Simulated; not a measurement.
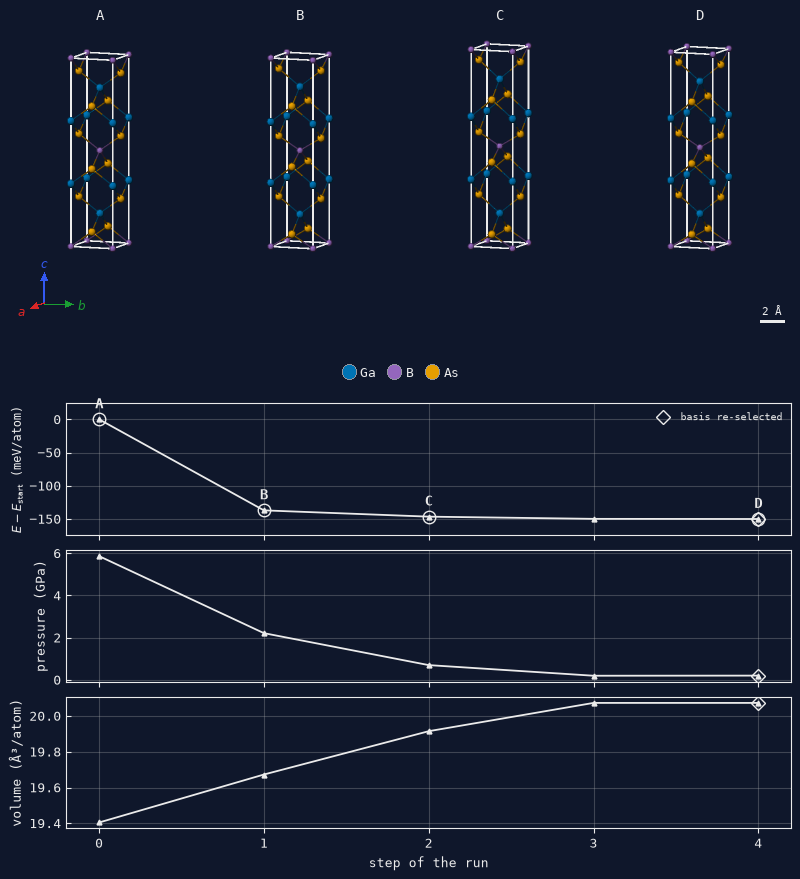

Frames of a relaxation of solid Ga₂BAs₃ (a generated structure, set up in I-4m2) (coarse preliminary run), marked on the history of the run. The picture is a ball-and-stick view of the conventional cell (2 times the calculation's cell), seen slightly off an axis. Lengths and directions refer to the drawn axes.

These are results of DFT PBE, scalar-relativistic, plane waves, PAW, not measurements. Settings: plane-wave cutoff 420 eV; k-point mesh 6 × 6 × 6; occupations gaussian; smearing width 0.1 eV; no spin polarisation; cell and atoms relaxed; force threshold 0.04 eV/Å; at most 70 steps.

Question: What happens along the run?

Answer: The largest moves relative to the cell, 0.26 Å, are those of As atoms. Largest moves by element: As 0.26 Å, Ga 0.12 Å. B stays in place. The volume changes by +3.4 %, with a = b 3.800 → 3.806 Å (+0.2 %), c 16.123 → 16.628 Å (+3.1 %). Some distances before and after: As–B 2.327 → 2.213 Å, As–Ga 2.327 → 2.438 Å. Bond angles that change, for instance: As–B–As 109.5° → 118.6°, B–As–B 109.5° → 118.6°, As–Ga–As 109.5° → 102.6°. The space group stays I-4m2 (No. 119). Over 3 accepted moves (4 points after the start) the energy falls by 150 meV per atom. The largest force component goes from 3.2 to 0.0066 eV/Å. The pressure goes from 5.86 to 0.20 GPa. The SCF was repeated once at an unchanged geometry on a basis and grid sized afresh for the cell, which shifted the energy by 0.2 meV per atom at most. Energy changes below include the shifts from bases selected anew. From step 0 to 1: As atoms move most (0.20 Å), volume +1.4 %, energy −137 meV per atom. From step 1 to 2: As atoms move most (0.07 Å), volume +1.2 %, energy −9.5 meV per atom. From step 2 to 4: As atoms move most (0.02 Å), volume +0.8 %, energy −3.5 meV per atom.

| step | E − E(0), meV/atom | largest force component, eV/Å | pressure, GPa | volume, Å³/atom | note |
| --- | --- | --- | --- | --- | --- |
| 0 | 0.00 | 3.1951 | 5.86 | 19.405 |  |
| 1 | -137.03 | 0.6031 | 2.22 | 19.673 |  |
| 2 | -146.51 | 0.2106 | 0.70 | 19.915 |  |
| 3 | -149.82 | 0.0065 | 0.20 | 20.073 |  |
| 4 | -150.05 | 0.0066 | 0.20 | 20.073 | same geometry, new basis |

The PBE cell relaxation behind this (6 atoms in its input) took 39 s (wall time) on one thread of Intel Xeon 6975P-C (Granite Rapids), with a peak memory of 0.47 GiB. Command: `dft run input.yaml --threads 1 --pin off --max-ram 2560MiB --backend cpu --events-out ev --progress --plain --runs-dir out`. The host was shared with other jobs. The program was a development build.
